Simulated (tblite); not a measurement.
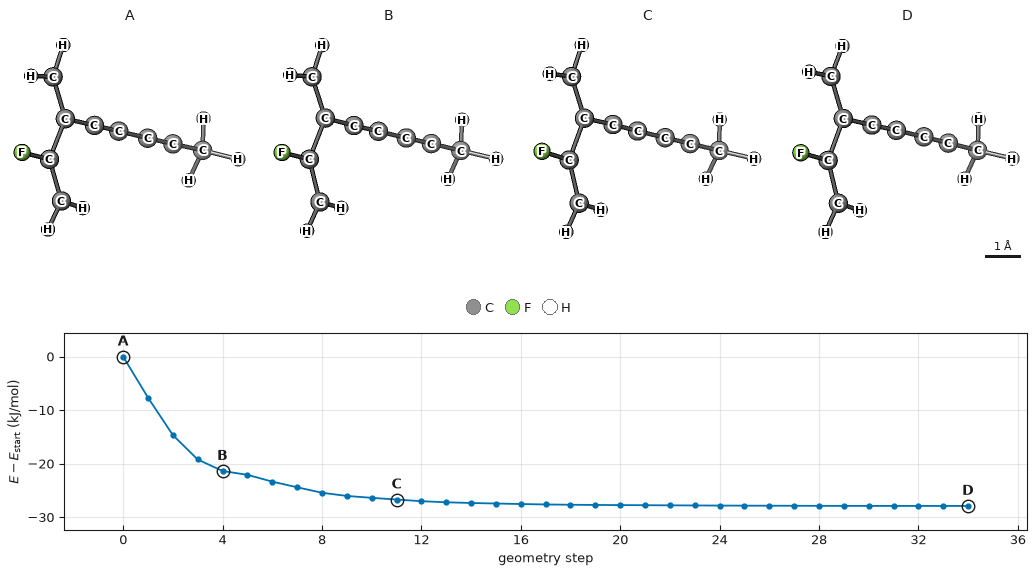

Frames of a relaxation of C9H7F, marked on the history of the run. A ball-and-stick model, seen from a free direction.

Theory: GFN2-xTB geometry optimisation, gas phase in tblite. 

**Describe the path.**

Over 34 geometry steps the energy falls by 27.9 kJ/mol. The largest move after the best rigid fit is that of an H atom, 0.14 Å. By element the largest moves are H 0.14 Å, C 0.09 Å, F 0.09 Å. Some distances before and after: C–C 1.427 → 1.354 Å, C–H 1.124 → 1.091 Å, C–C 1.437 → 1.412 Å, C–H 1.097 → 1.075 Å. Bond angles that change, for instance: C–C–C 120.3° → 126.6°, C–C–H 115.3° → 121.1°, C–C–H 116.1° → 121.2°. From step 0 to 4: C and F atoms move most (0.05 Å), energy −21.4 kJ/mol. From step 4 to 11: an H atom moves most (0.08 Å), energy −5.33 kJ/mol. From step 11 to 34: an H atom moves most (0.08 Å), energy −1.19 kJ/mol.

| step | E − E(0), kJ/mol |
| --- | --- |
| 0 | 0.00 |
| 1 | -7.66 |
| 2 | -14.66 |
| 3 | -19.21 |
| 4 | -21.36 |
| 5 | -22.07 |
| 6 | -23.34 |
| 7 | -24.40 |
| 8 | -25.42 |
| 9 | -26.02 |
| 10 | -26.37 |
| 11 | -26.69 |
| 13 | -27.20 |
| 14 | -27.33 |
| 15 | -27.43 |
| 16 | -27.53 |
| 18 | -27.66 |
| 19 | -27.70 |
| 20 | -27.72 |
| 21 | -27.75 |
| 23 | -27.79 |
| 24 | -27.81 |
| 25 | -27.83 |
| 26 | -27.84 |
| 28 | -27.86 |
| 29 | -27.87 |
| 30 | -27.88 |
| 31 | -27.88 |
| 33 | -27.88 |
| 34 | -27.88 |

Run time: the GFN2-xTB geometry optimisation behind this (17 atoms in its input) took 0.24 s (wall time) on one thread of Arm Neoverse V1, with a peak memory of 0.18 GiB. The host was shared, so the time is rough.
